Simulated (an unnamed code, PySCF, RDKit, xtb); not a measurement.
# C4H11Sb: a search for the lowest isomer

Only the formula C4H11Sb is given. Aim: find the structure of lowest free energy at 298.15 K, then its properties.

The funnel: GFN2-xTB relaxations, single points with a density functional, relaxations at r2SCAN-D4/def2-SVP, harmonic vibrations, and a last energy at a higher level. All values are calculated.

3 further runs of the same task are left out: 3 set aside as unsound or not needed.

## 1. Candidates

All bonding patterns within simple valence rules are listed by program: one Lewis structure each, at most two rings and one unusual centre or charged pair. O–O, O–halogen and N–halogen bonds and N–N–N chains are not drawn. That gives 19 candidates.

c001 [CH2-][SbH2+][CH](C)C; c014 C[CH-][SbH2+][CH2]C; c122 C[CH]=[SbH]([CH3])[CH3]; c204 [CH3][SbH2+][C-](C)C; c255 C[C](C)(C)[SbH2]; c309 C[CH2][SbH][CH2]C; c310 CC(C)[CH-][SbH3+]; c366 CC[CH-][SbH2+][CH3]; c529 [CH2-][SbH2+][CH2]CC; c547 CC[CH2][SbH][CH3]; c569 C[CH2][Sb]([CH3])[CH3]; c570 CC[C-](C)[SbH3+]; c575 CCC[CH2][SbH2]; c606 [CH2]=[Sb@H]([CH3])[CH2]C; c614 CC[C@H](C)[SbH2]; c618 [CH2]=[Sb]([CH3])([CH3])[CH3]; c695 CC(C)[CH2][SbH2]; c707 CCC[CH-][SbH3+]; c841 [CH3][SbH][CH](C)C.

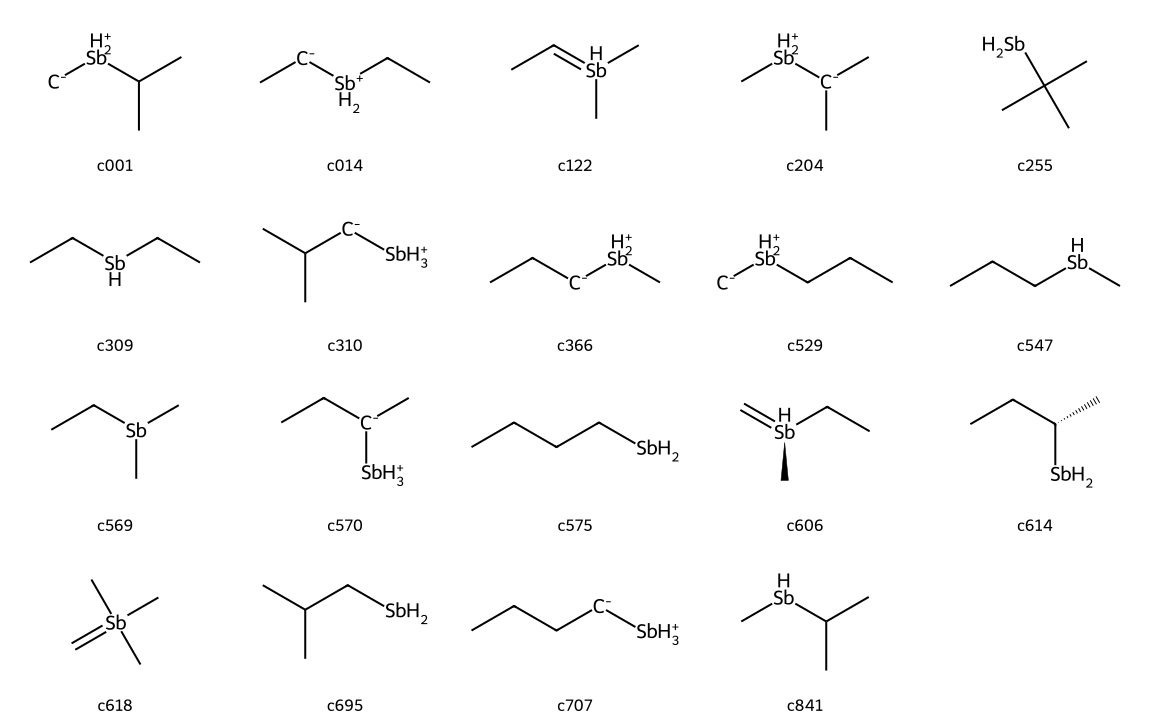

Structural formulas of the candidates.

Candidates are built by distance geometry, with a force field where one applies, in up to four conformers (letters a to d).

## 2. First filter: tight binding

All 57 starts are relaxed the same way. One of them, c255a (enumerated, embedded by distance geometry and UFF), in full:

Contents of start.xyz:

```xyz
16
c255a
C     -2.430236    -0.251620    -0.119712
C     -1.357285     0.702418     0.358852
C     -0.177946    -0.142450     0.883842
C     -1.892431     1.656103     1.474438
Sb    -0.669974     1.928827    -1.248844
H     -2.071836    -0.893813    -0.893128
H     -3.315717     0.354579    -0.514144
H     -2.825457    -0.881160     0.756459
H      0.219627    -0.788133     0.123290
H     -0.508431    -0.737075     1.761641
H      0.653429     0.513661     1.240626
H     -2.702127     2.249549     1.090971
H     -2.267313     1.044733     2.314658
H     -1.103576     2.295357     1.828597
H     -2.301358     2.298220    -1.781746
H     -0.523611     0.497971    -2.363898
```

On the command line:

```sh
$ xtb start.xyz --gfn 2 --opt
```

The log of the run, cut to the lines that bear on the results:

```text
* xtb version 6.7.1
[...]
          :  # basis functions                  37          :
[...]
          :  # electrons                        32          :
[...]
          :  Hamiltonian                  GFN2-xTB          :
[...]
          :  net charge                          0          :
          :  unpaired electrons                  0          :
[...]
   *** convergence criteria satisfied after 11 iterations ***
[...]
   *** GEOMETRY OPTIMIZATION CONVERGED AFTER 8 ITERATIONS ***
[...]
   *** convergence criteria satisfied after 3 iterations ***
[...]
         ::                     SUMMARY                     ::
         :::::::::::::::::::::::::::::::::::::::::::::::::::::
         :: total energy             -16.364429208940 Eh    ::
         :: gradient norm              0.000156061755 Eh/a0 ::
         :: HOMO-LUMO gap              4.273475520305 eV    ::
         ::.................................................::
         :: SCC energy               -16.569303726213 Eh    ::
         :: -> isotropic ES            0.011583815883 Eh    ::
         :: -> anisotropic ES          0.005310572311 Eh    ::
         :: -> anisotropic XC          0.007360493942 Eh    ::
         :: -> dispersion             -0.011645775382 Eh    ::
         :: repulsion energy           0.204874517273 Eh    ::
         :: add. restraining           0.000000000000 Eh    ::
         :: total charge              -0.000000000000 e     ::
         :::::::::::::::::::::::::::::::::::::::::::::::::::::
[...]
        16        2.0000           -0.3627800              -9.8717 (HOMO)
        17                         -0.2057327              -5.5983 (LUMO)
[...]
          | TOTAL ENERGY              -16.364429208940 Eh   |
          | GRADIENT NORM               0.000156061755 Eh/α |
          | HOMO-LUMO GAP               4.273475520305 eV   |
           -------------------------------------------------
[...]
```

Hardware: 2 threads of Arm Neoverse V2, shared host.

## 3. The minima found

57 of the 57 relaxations converged; 3 ended on a minimum already found. 54 distinct structures remain, the lowest 22 here:

| label | start | SMILES after | spin | energy (kcal/mol) |
| --- | --- | --- | --- | --- |
| c255a | drawn | C[C](C)(C)[SbH2] | singlet | 0.0 |
| c695a | drawn | CC(C)[CH2][SbH2] | singlet | 1.0 |
| c695b | drawn | CC(C)[CH2][SbH2] | singlet | 1.5 |
| c695c | drawn | CC(C)[CH2][SbH2] | singlet | 2.1 |
| c575b | drawn | CCC[CH2][SbH2] | singlet | 2.5 |
| c614a | drawn | CC[C@H](C)[SbH2] | singlet | 2.8 |
| c614b | drawn | CC[C@H](C)[SbH2] | singlet | 3.0 |
| c575a | drawn | CCC[CH2][SbH2] | singlet | 3.0 |
| c575d | drawn | CCC[CH2][SbH2] | singlet | 3.1 |
| c614c | drawn | CC[C@H](C)[SbH2] | singlet | 3.1 |
| c575c | drawn | CCC[CH2][SbH2] | singlet | 3.3 |
| c841a | drawn | [CH3][SbH][CH](C)C | singlet | 3.8 |
| c547b | drawn | CC[CH2][SbH][CH3] | singlet | 3.8 |
| c547d | drawn | CC[CH2][SbH][CH3] | singlet | 4.1 |
| c841c | drawn | [CH3][SbH][CH](C)C | singlet | 4.2 |
| c841b | drawn | [CH3][SbH][CH](C)C | singlet | 4.4 |
| c547a | drawn | CC[CH2][SbH][CH3] | singlet | 4.5 |
| c547c | drawn | CC[CH2][SbH][CH3] | singlet | 4.7 |
| c569a | drawn | C[CH2][Sb]([CH3])[CH3] | singlet | 5.7 |
| c309a | drawn | C[CH2][SbH][CH2]C | singlet | 5.9 |
| c309b | drawn | C[CH2][SbH][CH2]C | singlet | 6.1 |
| c569b | drawn | C[CH2][Sb]([CH3])[CH3] | singlet | 6.5 |

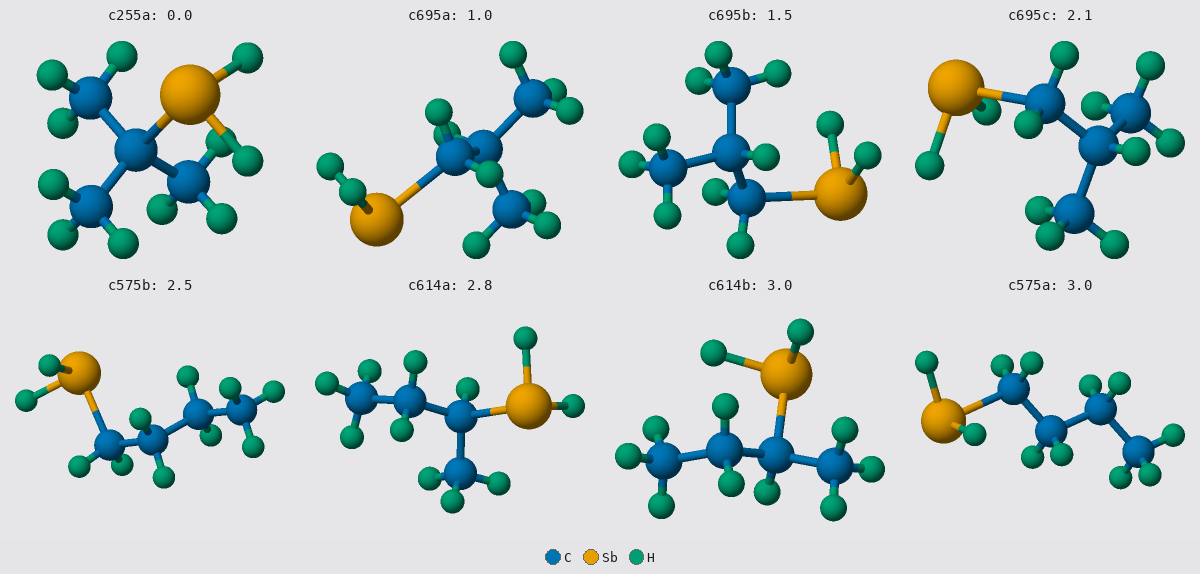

The 8 lowest minima that did not fall apart, with their GFN2-xTB energies in kcal/mol.

## 4. Second filter: single points

A choice of the minima (the low ones first, few conformers of a pattern, up to a cap) and the lowest that fell apart get a single point at r2SCAN-D4/def2-SVP on the tight-binding geometry, and one at HF/STO-3G for comparison. The lowest singlets are also tried as triplets at the same geometry (label ending in t). Within 25 kcal/mol but not screened, among others: c695c, c575d, c614c, c575c, c841b, c547a, c547c, c309c. The first, c255a:

Contents of input.yaml:

```yaml
crystal:
  periodic: [false, false, false]
  atoms:
    - {symbol: C, position_ang: [-2.460775, -0.238846, -0.095230]}
    - {symbol: C, position_ang: [-1.357380, 0.687577, 0.383003]}
    - {symbol: C, position_ang: [-0.183561, -0.121413, 0.910219]}
    - {symbol: C, position_ang: [-1.882890, 1.615632, 1.465930]}
    - {symbol: Sb, position_ang: [-0.635703, 1.930241, -1.295752]}
    - {symbol: H, position_ang: [-2.096473, -0.897981, -0.881658]}
    - {symbol: H, position_ang: [-3.301308, 0.332681, -0.485533]}
    - {symbol: H, position_ang: [-2.821211, -0.856961, 0.728343]}
    - {symbol: H, position_ang: [0.211785, -0.776455, 0.134987]}
    - {symbol: H, position_ang: [-0.494295, -0.741351, 1.752171]}
    - {symbol: H, position_ang: [0.619366, 0.531348, 1.252092]}
    - {symbol: H, position_ang: [-2.703738, 2.223593, 1.087674]}
    - {symbol: H, position_ang: [-2.251037, 1.040366, 2.316377]}
    - {symbol: H, position_ang: [-1.098211, 2.281297, 1.824979]}
    - {symbol: H, position_ang: [-2.223019, 2.243295, -1.832352]}
    - {symbol: H, position_ang: [-0.595792, 0.594144, -2.353350]}
basis:
  gaussian: {orbitals: def2-SVP}
hamiltonian: {xc: r2scan, dispersion: d4}
scf: {lower_state_search: off}
```

On the command line:

```sh
$ dft run input.yaml --threads 2 --pin off --max-ram 4350MiB --events-out events.jsonl --progress --plain --runs-dir runs
```

The log of the run, cut to the lines that bear on the results:

```text
Warning: RAYON_NUM_THREADS=2 ignored (pool sized by the plan → 2); use --threads N
Functional definition: r2SCAN
  name "r2SCAN"
[...]
1586 factors; their error is unknown
[...]
mean field -10861.27964590 eV, -399.1446649470 hartree, gradient 4.7e-6 eV, S^2 0.000000; 0 other end points of the search recorded, 0 dependent functions left out
reference -10861.27965710 eV, -399.1446653586 hartree; 29, 29 occupied and 108, 108 virtual orbitals, 1586 factors
Total energy: -10861.38336753 eV, -399.1484766466 hartree
Checks for a lower state left out: stability, starts, cluster_reference, orbital_swaps, neighbouring_geometries, increment
```

Wall time 3.6 s (2 threads of Arm Neoverse V2, shared host).

Relative energies in kcal/mol, each column from its lowest structure that stays in one piece:

| label | SMILES | spin | GFN2-xTB | HF/STO-3G | r2SCAN-D4/def2-SVP |
| --- | --- | --- | --- | --- | --- |
| c569a | C[CH2][Sb]([CH3])[CH3] | singlet | 5.7 | 0.0 | 0.0 |
| c569b | C[CH2][Sb]([CH3])[CH3] | singlet | 6.5 | 0.7 | 0.2 |
| c841a | [CH3][SbH][CH](C)C | singlet | 3.8 | 10.2 | 2.9 |
| c547d | CC[CH2][SbH][CH3] | singlet | 4.1 | 8.5 | 3.0 |
| c841c | [CH3][SbH][CH](C)C | singlet | 4.2 | 10.7 | 3.1 |
| c547b | CC[CH2][SbH][CH3] | singlet | 3.8 | 8.4 | 3.2 |
| c255a | C[C](C)(C)[SbH2] | singlet | 0.0 | 19.4 | 3.9 |
| c695a | CC(C)[CH2][SbH2] | singlet | 1.0 | 15.1 | 4.0 |
| c695b | CC(C)[CH2][SbH2] | singlet | 1.5 | 15.3 | 4.2 |
| c309b | C[CH2][SbH][CH2]C | singlet | 6.1 | 11.0 | 4.5 |
| c309a | C[CH2][SbH][CH2]C | singlet | 5.9 | 10.7 | 4.9 |
| c575a | CCC[CH2][SbH2] | singlet | 3.0 | 14.0 | 4.9 |
| c575b | CCC[CH2][SbH2] | singlet | 2.5 | 15.1 | 5.3 |
| c614a | CC[C@H](C)[SbH2] | singlet | 2.8 | 18.2 | 5.6 |
| c614b | CC[C@H](C)[SbH2] | singlet | 3.0 | 18.9 | 6.0 |
| c841at | [CH3][SbH][CH](C)C | triplet | – | – | 106.7 |
| c569at | C[CH2][Sb]([CH3])[CH3] | triplet | – | – | 106.9 |

## 5. Third filter: density-functional geometries

6 candidates are relaxed at r2SCAN-D4/def2-SVP (chosen among the lowest in one piece). The first, c569a:

Contents of input.yaml:

```yaml
crystal:
  periodic: [false, false, false]
  atoms:
    - {symbol: C, position_ang: [-2.582697, 0.582937, -1.733721]}
    - {symbol: C, position_ang: [-1.246942, 1.200166, -1.373543]}
    - {symbol: C, position_ang: [0.606211, -1.051648, -2.624454]}
    - {symbol: C, position_ang: [1.846657, 1.702483, -1.725857]}
    - {symbol: Sb, position_ang: [0.210923, 1.051418, -2.996774]}
    - {symbol: H, position_ang: [-3.022518, 1.086201, -2.592926]}
    - {symbol: H, position_ang: [-2.467248, -0.471073, -1.978861]}
    - {symbol: H, position_ang: [-3.281400, 0.661596, -0.900666]}
    - {symbol: H, position_ang: [-0.821504, 0.703835, -0.501435]}
    - {symbol: H, position_ang: [-1.372094, 2.254926, -1.133495]}
    - {symbol: H, position_ang: [0.719254, -1.216397, -1.557387]}
    - {symbol: H, position_ang: [1.517347, -1.349423, -3.131155]}
    - {symbol: H, position_ang: [-0.211602, -1.658238, -2.997430]}
    - {symbol: H, position_ang: [1.813775, 1.169694, -0.781292]}
    - {symbol: H, position_ang: [1.766483, 2.767905, -1.539761]}
    - {symbol: H, position_ang: [2.792725, 1.504294, -2.216591]}
basis:
  gaussian: {orbitals: def2-SVP}
hamiltonian: {xc: r2scan, dispersion: d4}
scf: {lower_state_search: off}
relax: {f_tol: 0.003}
```

On the command line:

```sh
$ dft run input.yaml --threads 2 --pin off --max-ram 4350MiB --events-out events.jsonl --progress --plain --runs-dir runs
```

The log of the run, cut to the lines that bear on the results:

```text
Warning: RAYON_NUM_THREADS=2 ignored (pool sized by the plan → 2); use --threads N
[...]
Functional definition: r2SCAN
  name "r2SCAN"
[...]
1586 factors; their error is unknown
[...]
mean field -10861.46091514 eV, -399.1513264686 hartree, gradient 4.7e-6 eV, S^2 0.000000; 0 other end points of the search recorded, 0 dependent functions left out
[...]
reference -10861.46092660 eV, -399.1513268900 hartree; 29, 29 occupied and 108, 108 virtual orbitals, 1586 factors
[...]
Atom 12 at    -0.238843    -1.648183    -3.058834 Å, force     0.000063    -0.000010     0.000063 eV/Å
Atom 13 at     1.846507     1.157101    -0.757572 Å, force    -0.000189    -0.000023    -0.000180 eV/Å
Atom 14 at     1.801004     2.786048    -1.511277 Å, force    -0.000116    -0.000179    -0.000058 eV/Å
Atom 15 at     2.837202     1.511045    -2.212016 Å, force    -0.000198    -0.000088     0.000136 eV/Å
Dipole moment:     0.003074    -0.041680     0.133978 e Å
Checks for a lower state left out: stability, starts, cluster_reference, orbital_swaps, neighbouring_geometries, increment
```

Run time: 39 s. Hardware: 2 threads of Arm Neoverse V2, shared host.

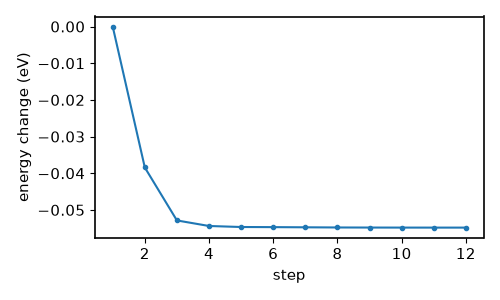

Energy along the run, all evaluated steps.

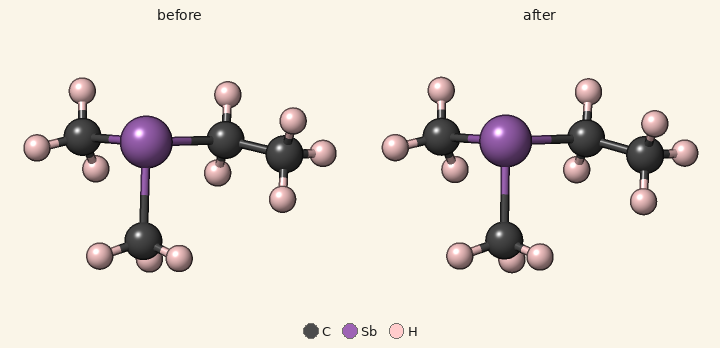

Before and after, at one scale.

After the run. Bond lengths: C1–C2 1.523 Å, C2–Sb5 2.197 Å, C3–Sb5 2.182 Å, C4–Sb5 2.181 Å, C1–H6 1.103 Å, C1–H7 1.103 Å, C1–H8 1.104 Å, C2–H9 1.104 Å, C2–H10 1.104 Å, C3–H11 1.101 Å, C3–H12 1.100 Å, C3–H13 1.100 Å, C4–H14 1.101 Å, C4–H15 1.100 Å, C4–H16 1.100 Å. Some angles: C1–C2–Sb5 113.4°, C2–Sb5–C3 93.6°, C2–Sb5–C4 93.6°, C3–Sb5–C4 93.8°, C1–C2–H9 111.5°, C1–C2–H10 111.1°, Sb5–C2–H9 106.5°, Sb5–C2–H10 106.8°, C2–C1–H6 111.8°, C2–C1–H7 111.8°.

## 6. After refinement

| label | spin | r2SCAN-D4/def2-SVP (kcal/mol) | r2SCAN-D4/def2-SVP, relaxed (kcal/mol) | time |
| --- | --- | --- | --- | --- |
| c569a | singlet | 0.0 | 0.0 | 39 s |
| c569b | singlet | 0.2 | 0.1 | 62 s |
| c841a | singlet | 2.9 | 2.8 | 47 s |
| c547d | singlet | 3.0 | 2.9 | 46 s |
| c547b | singlet | 3.2 | 3.1 | 60 s |
| c841c | singlet | 3.1 | 3.1 | 48 s |

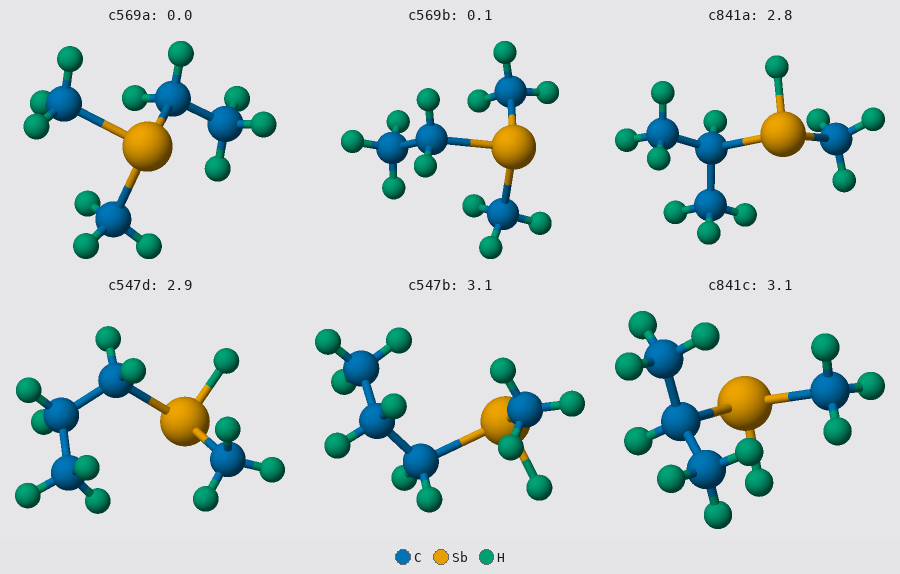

The relaxed structures, with energies at r2SCAN-D4/def2-SVP in kcal/mol.

## 7. Are they minima? Harmonic frequencies

The lowest few in one piece go on as finalists (c547b, c841c drop out). Harmonic vibrations at r2SCAN-D4/def2-SVP test each finalist and give the zero-point energy and the thermal terms. The first, c569a:

Contents of input.yaml:

```yaml
basis:
  gaussian: {orbitals: def2-SVP}
crystal:
  periodic: [false, false, false]
  atoms:
    - {symbol: C, position_ang: [-2.585976, 0.559990, -1.721472]}
    - {symbol: C, position_ang: [-1.258824, 1.225790, -1.382147]}
    - {symbol: C, position_ang: [0.587360, -1.051830, -2.643921]}
    - {symbol: C, position_ang: [1.877527, 1.706614, -1.710684]}
    - {symbol: Sb, position_ang: [0.229286, 1.072731, -2.990721]}
    - {symbol: H, position_ang: [-3.050689, 1.005455, -2.616725]}
    - {symbol: H, position_ang: [-2.464065, -0.518261, -1.918119]}
    - {symbol: H, position_ang: [-3.311759, 0.657023, -0.895559]}
    - {symbol: H, position_ang: [-0.798764, 0.777130, -0.484866]}
    - {symbol: H, position_ang: [-1.394852, 2.301087, -1.174795]}
    - {symbol: H, position_ang: [0.672570, -1.246718, -1.563824]}
    - {symbol: H, position_ang: [1.519685, -1.356345, -3.142816]}
    - {symbol: H, position_ang: [-0.238843, -1.648183, -3.058834]}
    - {symbol: H, position_ang: [1.846507, 1.157101, -0.757572]}
    - {symbol: H, position_ang: [1.801004, 2.786048, -1.511277]}
    - {symbol: H, position_ang: [2.837202, 1.511045, -2.212016]}
hamiltonian: {xc: r2scan, dispersion: d4}
scf: {lower_state_search: off}
phonons: {}
```

On the command line:

```sh
$ dft run input.yaml --threads 2 --pin off --max-ram 4350MiB --events-out events.jsonl --progress --plain --runs-dir runs
```

The log of the run, cut to the lines that bear on the results:

```text
Warning: RAYON_NUM_THREADS=2 ignored (pool sized by the plan → 2); use --threads N
Functional definition: r2SCAN
  name "r2SCAN"
[...]
1586 factors; their error is unknown
[...]
mean field -10861.51607976 eV, -399.1533537311 hartree, gradient 4.9e-6 eV, S^2 0.000000; 0 other end points of the search recorded, 0 dependent functions left out
[...]
reference -10861.51609135 eV, -399.1533541569 hartree; 29, 29 occupied and 108, 108 virtual orbitals, 1586 factors
[...]
Atom 13 at     1.846507     1.157101    -0.757572 Å, force    -0.000199    -0.000022    -0.000195 eV/Å
Atom 14 at     1.801004     2.786048    -1.511277 Å, force    -0.000123    -0.000162    -0.000041 eV/Å
Atom 15 at     2.837202     1.511045    -2.212016 Å, force    -0.000204    -0.000068     0.000131 eV/Å
Dipole moment:     0.003076    -0.041682     0.133979 e Å
[...]
Checks for a lower state left out: stability, starts, cluster_reference, orbital_swaps, neighbouring_geometries, increment
```

Wall time 4.7 min (2 threads of Arm Neoverse V2, shared host).

## 8. Thermal terms of the finalists

At 298.15 K and 1 atm, ideal gas, rigid rotor and harmonic oscillator:

| label | SMILES | spin | point group | lowest mode (cm⁻¹) | zero-point (kcal/mol) | G − E (kcal/mol) |
| --- | --- | --- | --- | --- | --- | --- |
| c569a | C[CH2][Sb]([CH3])[CH3] | singlet | C1 | 49 | 85.6 | 63.1 |
| c569b | C[CH2][Sb]([CH3])[CH3] | singlet | C1 | 24 | 85.7 | 62.9 |
| c841a | [CH3][SbH][CH](C)C | singlet | C1 | 51 | 85.0 | 63.2 |
| c547d | CC[CH2][SbH][CH3] | singlet | C1 | 61 | 85.4 | 63.6 |

Chiral structures get −RT ln 2 for their mirror image.

## 9. Energies at the top level

Each finalist gets a single point at CCSD(T)/def2-SVP + MP2/def2-TZVPP - MP2/def2-SVP.

c569a, CCSD(T)/def2-SVP:

input.yaml: that of step 7 with these lines changed.

```diff
@@ -1,3 +1 @@
-basis:
-  gaussian: {orbitals: def2-SVP}
 crystal:
@@ -21,4 +19,7 @@
     - {symbol: H, position_ang: [2.837202, 1.511045, -2.212016]}
-hamiltonian: {xc: r2scan, dispersion: d4}
-scf: {lower_state_search: off}
-phonons: {}
+basis:
+  gaussian:
+    orbitals: def2-SVP
+correlation:
+  method: ccsd_t
+  frozen_orbitals: {H: 0, Sb: 4, C: 1}
```

On the command line:

```sh
$ dft run input.yaml --threads 2 --pin off --max-ram 4350MiB --events-out events.jsonl --progress --plain --runs-dir runs
```

The log of the run, cut to the lines that bear on the results:

```text
Warning: RAYON_NUM_THREADS=2 ignored (pool sized by the plan → 2); use --threads N
Functional definition: HF
  name "HF"
[...]
1495 factors; integrals over basis functions are off by at most 1.2e-3 eV
[...]
mean field -10802.83776504 eV, -396.9969654387 hartree, gradient 8.1e-6 eV, S^2 0.000000; 0 other end points of the search recorded, 0 dependent functions left out
8 core orbitals not correlated: weight in the atoms' cores, before any rotation towards them, 1.000 or more for the frozen orbitals, at most 0.000 for the correlated occupied ones
reference -10802.83776504 eV, -396.9969654387 hartree; 21, 21 occupied and 108, 108 virtual orbitals, 1495 factors
second order -19.38029138 eV of doubles, -0.00000000 eV of singles
cycle   1  -20.64964830 eV  change    -1.3e0 eV  update   9.8e-2
[...]
cycle   8  -21.33291682 eV  change    2.6e-5 eV  update   4.0e-5
perturbative correction -0.66528863 eV, -0.0244489062 hartree
Total energy: -10824.83597049 eV, -397.8053845781 hartree
```

It took 45 s on 2 threads of Arm Neoverse V2, shared host; peak memory 1.2 GiB.

(Part 1 of 2 ends here.)
